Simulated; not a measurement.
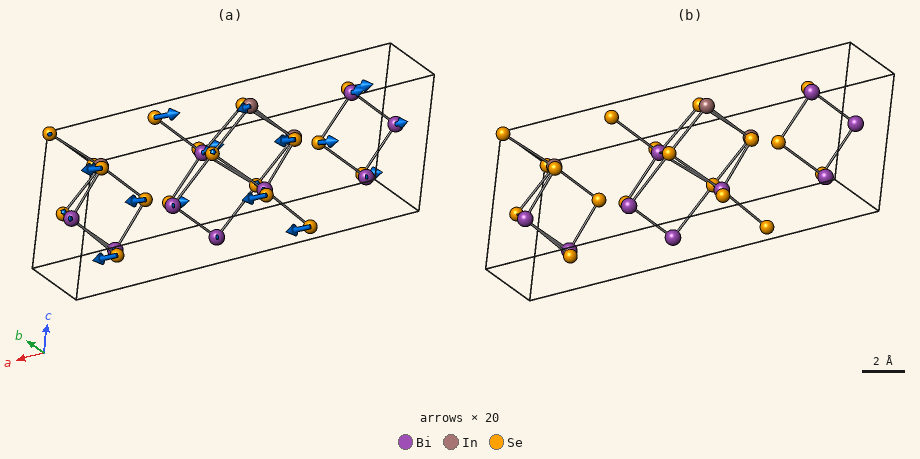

The structure of solid InBi₃Se₆ (built on the BiSb3Te6-8 type type) before (left) and after (right) a relaxation, at one scale. The blue arrows give the displacements (the part carried along by the change of the cell is left out), magnified 20 times.

Style: ball-and-stick. Shown: the conventional cell (2 times the calculation's cell), from a free direction. Lengths and directions refer to the drawn axes.

Method: DFT, r2SCAN+rVV10, plane waves, PAW. Settings: plane-wave cutoff 500 eV; k-point mesh 6 × 6 × 4; occupations fermi dirac; smearing width 0.03 eV; no spin polarisation; cell and atoms relaxed; force threshold 0.01 eV/Å; at most 120 steps.

### Summarise the run.

The run was cut off at its time limit before the relaxation converged, so the last structure is only a point on the way. After 5 geometry steps the energy has fallen by 24.9 meV per cell of the calculation. The largest force component goes from 0.15 to 0.011 eV/Å. The pressure goes from 0.69 to 0.00 GPa. A Se atom moves most relative to the cell: 0.072 Å along −a. By element the largest moves are Se 0.072 Å, In 0.039 Å, Bi 0.035 Å. The volume changes by +2.7 %, with a 19.128 → 19.492 Å (+1.9 %), b 4.080 → 4.090 Å (+0.3 %), c 7.085 → 7.117 Å (+0.5 %), β 97.0° → 96.8°. Near-neighbour distances that change, for instance: Bi–Se 3.125 → 3.164 Å, Bi–Se 3.044 → 3.071 Å, Bi–Se 2.815 → 2.799 Å, In–Se 2.921 → 2.905 Å. The space group stays Cm (No. 8). The run took 7.7 min on 4 threads of Arm Neoverse V1, with other jobs on the host, peak memory 2.1 GiB.
